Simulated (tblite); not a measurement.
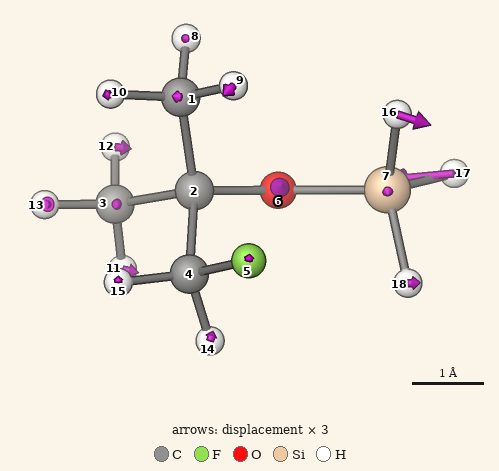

This is a relaxation of C₄H₁₁FOSi. The starting structure is drawn; purple arrows show the displacements, magnified 3 times. The two geometries are superimposed by the best rigid fit.

The picture is a ball-and-stick view, seen face on.

These are results of GFN2-xTB geometry optimisation, gas phase (tblite 0.8.0), not measurements. 

Q: Which element moves most?

A: Hydrogen: up to 0.35 Å, against 0.15 Å for oxygen.

Q: What happened in the run?

A: Over 43 geometry steps the energy falls by 0.223 eV. The atom that moves furthest after the best rigid fit is H17 (0.35 Å). Largest moves by element: H 0.35 Å, O 0.15 Å, C 0.05 Å, Si 0.04 Å, F 0.04 Å. Near-neighbour distances that change, for instance: O6–Si7 1.670 → 1.621 Å, C2–O6 1.439 → 1.399 Å, Si7–H17 1.479 → 1.456 Å, C1–H10 1.109 → 1.087 Å. Among the angles between lasting bonds that change: O6–Si7–H17 108.8° → 97.6°, C2–O6–Si7 124.1° → 133.2°, H17–Si7–H18 108.3° → 112.5°.

Time and hardware: the GFN2-xTB geometry optimisation behind this (18 atoms in its input) took 0.27 s (wall time) on one thread of Intel Xeon Platinum 8581C, with a peak memory of 0.18 GiB. The host was shared with other jobs, which can slow a run.
